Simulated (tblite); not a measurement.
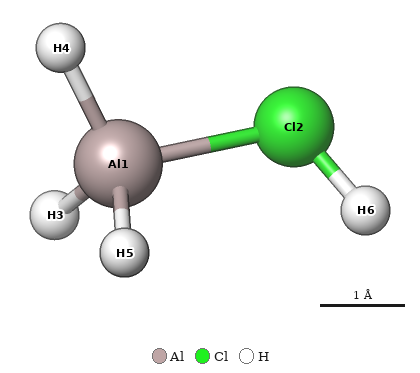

**Figure 1.** The structure as given in the input (ball-and-stick view, seen at a tilt; atoms are numbered from 1 in the order of the input). Sticks mark near contacts. Bond lengths as drawn: Al–Cl 2.24 Å, Al–H 1.62 to 1.63 Å and Cl–H 1.34 Å.

# AlH₄Cl: geometry relaxation (part 1 of 2)

The run: geometry relaxation of AlH₄Cl. Method and program: GFN2-xTB geometry optimisation, gas phase (tblite 0.8.0).

### The input
```
{"job": {"kind": "relax", "xc": "GFN2-xTB", "basis": "xTB"}, "charge": 0, "multiplicity": 1}
Al    -0.152900     0.012000    -0.019200
Cl     2.084000    -0.138300     0.023800
H     -0.505800     1.549000    -0.421200
H     -0.713800    -0.339500     1.458100
H     -0.695800    -1.049400    -1.122900
H      2.614700    -0.554800    -1.134800
```

The first line tells a small driver script what to run in tblite; the rest is the geometry in Å.

Command:
```bash
OMP_NUM_THREADS=1 python <driver script> task.json out
```

### Log
```
step      E/eV     max force
  0    -208.58266    1.862
  1    -208.67893    1.487
  2    -208.80822    1.277
  3    -208.84303    0.915
  4    -208.88393    0.471
  5    -208.89338    0.445
  6    -208.91603    0.529
  7    -208.92969    0.470
  8    -208.93935    0.177
  9    -208.94114    0.143
 10    -208.94257    0.132
 11    -208.94489    0.166
 12    -208.94616    0.124
 13    -208.94711    0.098
 14    -208.94851    0.152
 15    -208.95113    0.269
 16    -208.95555    0.383
 17    -208.96166    0.425
 18    -208.96864    0.315
 19    -208.97358    0.156
 20    -208.97595    0.132
 21    -208.97771    0.192
 22    -208.98014    0.171
 23    -208.98473    0.180
 24    -208.99367    0.163
 25    -208.99570    0.193
 26    -208.99700    0.166
 27    -208.99855    0.136
 28    -209.00054    0.103
 29    -209.00314    0.167
 30    -209.00577    0.235
 31    -209.00867    0.224
 32    -209.01040    0.136
 33    -209.01137    0.084
 34    -209.01168    0.088
 35    -209.01249    0.083
 36    -209.01316    0.079
 37    -209.01384    0.059
 38    -209.01414    0.037
 39    -209.01422    0.020
 40    -209.01424    0.017
 41    -209.01426    0.012
 42    -209.01428    0.016
 43    -209.01432    0.019
 44    -209.01438    0.021
 45    -209.01445    0.018
 46    -209.01449    0.013
 47    -209.01451    0.011
 48    -209.01452    0.013
 49    -209.01455    0.017
 50    -209.01460    0.024
 51    -209.01468    0.025
 52    -209.01474    0.014
 53    -209.01476    0.007
```

### Trajectory as extended XYZ (Å, eV, eV/Å), 54 frames, from step=0 to step=53
```
6
Properties=species:S:1:pos:R:3:forces:R:3 step=0 energy=-208.58266
Al   -0.1529    0.0120   -0.0192   -1.8480   0.2230  -0.0320
Cl    2.0840   -0.1383    0.0238    0.1890  -0.3920  -1.0520
H    -0.5058    1.5490   -0.4212    0.6350  -0.4000   0.0910
H    -0.7138   -0.3395    1.4581    0.7020   0.0230  -0.2450
H    -0.6958   -1.0494   -1.1229    0.7150   0.1810   0.2240
H     2.6147   -0.5548   -1.1348   -0.3920   0.3650   1.0150
6
Properties=species:S:1:pos:R:3:forces:R:3 step=1 energy=-208.67893
Al   -0.1793    0.0152   -0.0197   -1.4760   0.1780  -0.0260
Cl    2.0867   -0.1439    0.0087   -0.1210  -0.2180  -0.5990
H    -0.4967    1.5433   -0.4199    0.5550  -0.3060   0.0650
H    -0.7037   -0.3392    1.4546    0.6140   0.0090  -0.1730
H    -0.6855   -1.0469   -1.1197    0.6230   0.1330   0.1660
H     2.6091   -0.5496   -1.1203   -0.1950   0.2030   0.5660
6
Properties=species:S:1:pos:R:3:forces:R:3 step=2 energy=-208.80822
Al   -0.2641    0.0254   -0.0211   -0.4490   0.0240  -0.0180
Cl    2.0812   -0.1569   -0.0271   -0.9570   0.3010   0.7900
H    -0.4651    1.5257   -0.4162    0.3000   0.0410  -0.0260
H    -0.6688   -0.3386    1.4445    0.3330  -0.0400   0.0890
H    -0.6500   -1.0391   -1.1101    0.3310  -0.0380  -0.0340
H     2.5973   -0.5375   -1.0864    0.4420  -0.2890  -0.8010
6
Properties=species:S:1:pos:R:3:forces:R:3 step=3 energy=-208.84303
Al   -0.2855    0.0276   -0.0217   -0.2450  -0.0030  -0.0170
Cl    2.0678   -0.1554   -0.0232   -0.7840   0.1730   0.4380
H    -0.4554    1.5231   -0.4158    0.2330   0.1190  -0.0440
H    -0.6581   -0.3390    1.4439    0.2620  -0.0500   0.1500
H    -0.6392   -1.0383   -1.1088    0.2550  -0.0780  -0.0790
H     2.6010   -0.5390   -1.0908    0.2780  -0.1610  -0.4470
6
Properties=species:S:1:pos:R:3:forces:R:3 step=4 energy=-208.88393
Al   -0.3364    0.0321   -0.0232    0.1960  -0.0470  -0.0040
Cl    2.0295   -0.1533   -0.0190   -0.4450  -0.0430  -0.1480
H    -0.4301    1.5206   -0.4161    0.0790   0.2550  -0.0740
H    -0.6299   -0.3411    1.4463    0.1080  -0.0620   0.2480
H    -0.6111   -1.0383   -1.1081    0.0760  -0.1550  -0.1670
H     2.6086   -0.5410   -1.0962   -0.0140   0.0520   0.1460
6
Properties=species:S:1:pos:R:3:forces:R:3 step=5 energy=-208.89338
Al   -0.3463    0.0325   -0.0236    0.2650  -0.0360   0.0010
Cl    2.0123   -0.1533   -0.0200   -0.3400  -0.0910  -0.2720
H    -0.4223    1.5240   -0.4174    0.0440   0.2320  -0.0650
H    -0.6209   -0.3426    1.4508    0.0810  -0.0540   0.2240
H    -0.6027   -1.0409   -1.1106    0.0360  -0.1480  -0.1610
H     2.6105   -0.5408   -1.0955   -0.0850   0.0980   0.2740
6
Properties=species:S:1:pos:R:3:forces:R:3 step=6 energy=-208.91603
Al   -0.3613    0.0326   -0.0246    0.3400   0.0050   0.0070
Cl    1.9594   -0.1556   -0.0288   -0.0820  -0.1650  -0.4410
H    -0.4025    1.5392   -0.4224   -0.0350   0.0890  -0.0210
H    -0.5968   -0.3478    1.4685    0.0350  -0.0140   0.0870
H    -0.5815   -1.0514   -1.1216   -0.0530  -0.0790  -0.0920
H     2.6132   -0.5380   -1.0875   -0.2050   0.1650   0.4590
6
Properties=species:S:1:pos:R:3:forces:R:3 step=7 energy=-208.92969
Al   -0.3578    0.0319   -0.0249    0.2660   0.0290   0.0010
Cl    1.9261   -0.1590   -0.0397    0.0220  -0.1500  -0.3750
H    -0.3933    1.5514   -0.4261   -0.0580  -0.0310   0.0150
H    -0.5841   -0.3513    1.4816    0.0370   0.0160  -0.0300
H    -0.5722   -1.0599   -1.1307   -0.0830  -0.0090  -0.0180
H     2.6119   -0.5341   -1.0766   -0.1840   0.1450   0.4080
6
Properties=species:S:1:pos:R:3:forces:R:3 step=8 energy=-208.93935
Al   -0.3434    0.0312   -0.0250    0.0900   0.0350  -0.0130
Cl    1.9045   -0.1638   -0.0530   -0.0120  -0.0660  -0.1220
H    -0.3907    1.5604   -0.4285   -0.0450  -0.1190   0.0410
H    -0.5771   -0.3534    1.4906    0.0670   0.0380  -0.1190
H    -0.5704   -1.0664   -1.1380   -0.0750   0.0550   0.0470
H     2.6078   -0.5291   -1.0624   -0.0250   0.0570   0.1660
6
Properties=species:S:1:pos:R:3:forces:R:3 step=9 energy=-208.94114
Al   -0.3381    0.0316   -0.0252    0.0370   0.0200  -0.0190
Cl    1.9028   -0.1657   -0.0571   -0.0820  -0.0180   0.0110
H    -0.3921    1.5596   -0.4281   -0.0340  -0.1070   0.0370
H    -0.5761   -0.3529    1.4896    0.0770   0.0360  -0.1150
H    -0.5725   -1.0663   -1.1381   -0.0650   0.0600   0.0520
H     2.6065   -0.5274   -1.0574    0.0670   0.0090   0.0330
6
Properties=species:S:1:pos:R:3:forces:R:3 step=10 energy=-208.94257
Al   -0.3350    0.0323   -0.0257    0.0030  -0.0020  -0.0250
Cl    1.9000   -0.1672   -0.0595   -0.1060   0.0050   0.0780
H    -0.3933    1.5568   -0.4271   -0.0290  -0.0720   0.0270
H    -0.5735   -0.3519    1.4866    0.0790   0.0310  -0.0890
H    -0.5747   -1.0649   -1.1370   -0.0620   0.0530   0.0430
H     2.6071   -0.5261   -1.0536    0.1150  -0.0150  -0.0330
6
Properties=species:S:1:pos:R:3:forces:R:3 step=11 energy=-208.94489
Al   -0.3309    0.0336   -0.0274   -0.0500  -0.0410  -0.0350
Cl    1.8913   -0.1701   -0.0626   -0.0760   0.0150   0.1130
H    -0.3953    1.5502   -0.4247   -0.0270   0.0130   0.0020
H    -0.5660   -0.3494    1.4793    0.0720   0.0140  -0.0230
H    -0.5794   -1.0613   -1.1342   -0.0660   0.0280   0.0130
H     2.6108   -0.5239   -1.0468    0.1470  -0.0290  -0.0710
6
Properties=species:S:1:pos:R:3:forces:R:3 step=12 energy=-208.94616
Al   -0.3305    0.0338   -0.0291   -0.0680  -0.0510  -0.0360
Cl    1.8840   -0.1721   -0.0634   -0.0050  -0.0050   0.0670
H    -0.3965    1.5459   -0.4230   -0.0310   0.0670  -0.0150
H    -0.5590   -0.3476    1.4741    0.0610   0.0000   0.0280
H    -0.5830   -1.0584   -1.1321   -0.0760   0.0010  -0.0170
H     2.6156   -0.5227   -1.0428    0.1200  -0.0130  -0.0270
6
Properties=species:S:1:pos:R:3:forces:R:3 step=13 energy=-208.94711
Al   -0.3321    0.0332   -0.0309   -0.0630  -0.0340  -0.0280
Cl    1.8792   -0.1736   -0.0631    0.0570  -0.0290   0.0030
H    -0.3977    1.5442   -0.4222   -0.0360   0.0870  -0.0240
H    -0.5530   -0.3463    1.4711    0.0490  -0.0100   0.0580
H    -0.5866   -1.0564   -1.1310   -0.0860  -0.0230  -0.0420
H     2.6209   -0.5220   -1.0403    0.0780   0.0090   0.0330
6
Properties=species:S:1:pos:R:3:forces:R:3 step=14 energy=-208.94851
Al   -0.3352    0.0317   -0.0339   -0.0470   0.0090  -0.0110
Cl    1.8742   -0.1763   -0.0625    0.1200  -0.0560  -0.0740
H    -0.4003    1.5438   -0.4216   -0.0390   0.0840  -0.0300
H    -0.5441   -0.3449    1.4684    0.0360  -0.0210   0.0820
H    -0.5936   -1.0544   -1.1305   -0.0960  -0.0510  -0.0700
H     2.6295   -0.5209   -1.0363    0.0260   0.0350   0.1030
6
Properties=species:S:1:pos:R:3:forces:R:3 step=15 energy=-208.95113
Al   -0.3405    0.0289   -0.0398   -0.0220   0.0880   0.0240
Cl    1.8668   -0.1824   -0.0624    0.1890  -0.0870  -0.1700
H    -0.4066    1.5451   -0.4212   -0.0400   0.0570  -0.0360
H    -0.5266   -0.3427    1.4653    0.0170  -0.0370   0.1010
H    -0.6097   -1.0517   -1.1313   -0.1050  -0.0860  -0.1040
H     2.6471   -0.5182   -1.0269   -0.0390   0.0640   0.1860
6
Properties=species:S:1:pos:R:3:forces:R:3 step=16 energy=-208.95555
Al   -0.3484    0.0253   -0.0499    0.0110   0.1890   0.0770
Cl    1.8567   -0.1945   -0.0642    0.2460  -0.1120  -0.2710
H    -0.4194    1.5490   -0.4213   -0.0340   0.0000  -0.0420
H    -0.4957   -0.3394    1.4618   -0.0090  -0.0540   0.1050
H    -0.6412   -1.0487   -1.1348   -0.1040  -0.1140  -0.1290
H     2.6786   -0.5127   -1.0078   -0.1100   0.0900   0.2600
6
Properties=species:S:1:pos:R:3:forces:R:3 step=17 energy=-208.96166
Al   -0.3571    0.0229   -0.0623    0.0390   0.2480   0.1260
Cl    1.8479   -0.2120   -0.0692    0.2450  -0.1130  -0.3290
H    -0.4383    1.5545   -0.4222   -0.0170  -0.0660  -0.0480
H    -0.4554   -0.3357    1.4587   -0.0360  -0.0650   0.0810
H    -0.6871   -1.0463   -1.1417   -0.0810  -0.1010  -0.1120
H     2.7206   -0.5044   -0.9796   -0.1510   0.0970   0.2820
6
Properties=species:S:1:pos:R:3:forces:R:3 step=18 energy=-208.96864
Al   -0.3626    0.0242   -0.0719    0.0420   0.2020   0.1290
Cl    1.8444   -0.2302   -0.0783    0.1290  -0.0750  -0.2770
H    -0.4579    1.5591   -0.4241    0.0080  -0.1010  -0.0530
H    -0.4186   -0.3333    1.4570   -0.0540  -0.0640   0.0390
H    -0.7337   -1.0454   -1.1500   -0.0290  -0.0320  -0.0370
H     2.7590   -0.4953   -0.9490   -0.0950   0.0700   0.2000
6
Properties=species:S:1:pos:R:3:forces:R:3 step=19 energy=-208.97358
Al   -0.3637    0.0289   -0.0752    0.0080   0.0770   0.0890
Cl    1.8383   -0.2432   -0.0910   -0.0130  -0.0260  -0.1530
H    -0.4682    1.5598   -0.4263    0.0200  -0.0730  -0.0560
H    -0.3953   -0.3332    1.4568   -0.0650  -0.0530   0.0150
H    -0.7607   -1.0456   -1.1558    0.0120   0.0460   0.0430
H     2.7802   -0.4878   -0.9248    0.0380   0.0290   0.0630
6
Properties=species:S:1:pos:R:3:forces:R:3 step=20 energy=-208.97595
Al   -0.3660    0.0332   -0.0775   -0.0240  -0.0250   0.0660
Cl    1.8228   -0.2548   -0.1054    0.0080  -0.0160  -0.1310
H    -0.4734    1.5588   -0.4285    0.0150  -0.0240  -0.0610
H    -0.3724   -0.3334    1.4561   -0.0900  -0.0430   0.0070
H    -0.7792   -1.0444   -1.1591    0.0220   0.0880   0.0890
H     2.7987   -0.4803   -0.9019    0.0690   0.0200   0.0300
6
Properties=species:S:1:pos:R:3:forces:R:3 step=21 energy=-208.97771
Al   -0.3684    0.0369   -0.0754   -0.0150  -0.1080   0.0320
Cl    1.8164   -0.2610   -0.1183   -0.0930   0.0140  -0.0350
H    -0.4741    1.5554   -0.4310    0.0080   0.0390  -0.0610
H    -0.3648   -0.3351    1.4554   -0.0980  -0.0360   0.0250
H    -0.7853   -1.0415   -1.1580    0.0170   0.0980   0.1030
H     2.8067   -0.4758   -0.8889    0.1810  -0.0070  -0.0630
6
Properties=species:S:1:pos:R:3:forces:R:3 step=22 energy=-208.98014
Al   -0.3742    0.0401   -0.0767   -0.0270  -0.1680   0.0140
Cl    1.7966   -0.2775   -0.1420    0.0360   0.0030  -0.0980
H    -0.4818    1.5531   -0.4363    0.0020   0.0850  -0.0560
H    -0.3371   -0.3368    1.4537   -0.1330  -0.0290   0.0320
H    -0.8115   -1.0348   -1.1577    0.0120   0.1020   0.1230
H     2.8385   -0.4651   -0.8574    0.1090   0.0070  -0.0140
6
Properties=species:S:1:pos:R:3:forces:R:3 step=23 energy=-208.98473
Al   -0.3796    0.0420   -0.0723   -0.0240  -0.1760  -0.0320
Cl    1.7820   -0.2939   -0.1745    0.1000   0.0090  -0.1170
H    -0.4884    1.5501   -0.4459    0.0070   0.1080  -0.0270
H    -0.3207   -0.3420    1.4542   -0.1460  -0.0180   0.0510
H    -0.8352   -1.0236   -1.1518   -0.0010   0.0690   0.1190
H     2.8724   -0.4537   -0.8261    0.0640   0.0090   0.0060
6
Properties=species:S:1:pos:R:3:forces:R:3 step=24 energy=-208.99367
Al   -0.3857    0.0418   -0.0555    0.0040  -0.0610  -0.1390
Cl    1.7694   -0.3164   -0.2392    0.1200   0.0300  -0.1060
H    -0.4949    1.5460   -0.4685    0.0360   0.0710   0.0660
H    -0.3212   -0.3573    1.4613   -0.1170   0.0050   0.0880
H    -0.8634   -0.9991   -1.1320   -0.0400  -0.0510   0.0630
H     2.9264   -0.4360   -0.7824   -0.0030   0.0060   0.0280
6
Properties=species:S:1:pos:R:3:forces:R:3 step=25 energy=-208.99570
Al   -0.3826    0.0396   -0.0486    0.0110   0.0240  -0.1450
Cl    1.7780   -0.3137   -0.2515   -0.1260   0.0570   0.0070
H    -0.4918    1.5474   -0.4743    0.0550   0.0130   0.1040
H    -0.3435   -0.3633    1.4684   -0.0720   0.0190   0.0660
H    -0.8575   -0.9949   -1.1239   -0.0520  -0.0990   0.0240
H     2.9279   -0.4361   -0.7863    0.1840  -0.0140  -0.0550
6
Properties=species:S:1:pos:R:3:forces:R:3 step=26 energy=-208.99700
Al   -0.3846    0.0391   -0.0470    0.0030   0.0650  -0.1120
Cl    1.7738   -0.3271   -0.2841    0.0720   0.0470  -0.0890
H    -0.4997    1.5497   -0.4837    0.0820  -0.0400   0.1390
H    -0.3390   -0.3700    1.4753   -0.0580   0.0450  -0.0050
H    -0.8852   -0.9865   -1.1168   -0.0350  -0.1230   0.0190
H     2.9653   -0.4262   -0.7600   -0.0640   0.0050   0.0480
6
Properties=species:S:1:pos:R:3:forces:R:3 step=27 energy=-208.99855
Al   -0.3824    0.0392   -0.0512   -0.0090   0.0340  -0.0630
Cl    1.7771   -0.3201   -0.2710   -0.0110   0.0480  -0.0550
H    -0.4959    1.5503   -0.4774    0.0740  -0.0230   0.1120
H    -0.3438   -0.3668    1.4745   -0.0560   0.0430  -0.0250
H    -0.8763   -0.9930   -1.1196   -0.0310  -0.1010   0.0200
H     2.9518   -0.4306   -0.7717    0.0340  -0.0010   0.0110
6
Properties=species:S:1:pos:R:3:forces:R:3 step=28 energy=-209.00054
Al   -0.3802    0.0397   -0.0561   -0.0240  -0.0120   0.0300
Cl    1.7787   -0.3141   -0.2688   -0.0380   0.0450  -0.0400
H    -0.4904    1.5505   -0.4704    0.0660   0.0060   0.0790
H    -0.3527   -0.3645    1.4754   -0.0430   0.0500  -0.0720
H    -0.8719   -0.9997   -1.1185   -0.0290  -0.0860   0.0050
H     2.9471   -0.4329   -0.7780    0.0680  -0.0030  -0.0010
6
Properties=species:S:1:pos:R:3:forces:R:3 step=29 energy=-209.00314
Al   -0.3787    0.0404   -0.0607   -0.0370  -0.0730   0.1450
Cl    1.7788   -0.3071   -0.2794   -0.0380   0.0390  -0.0330
H    -0.4803    1.5501   -0.4609    0.0550   0.0520   0.0350
H    -0.3691   -0.3625    1.4768   -0.0180   0.0580  -0.1230
H    -0.8703   -1.0084   -1.1123   -0.0300  -0.0730  -0.0250
H     2.9502   -0.4334   -0.7798    0.0680  -0.0030   0.0010
```

Cost: the GFN2-xTB geometry optimisation behind this (6 atoms in its input) needed 0.25 s of wall time on one thread of AMD EPYC 7B13. The host was shared with other jobs, which can slow a run.
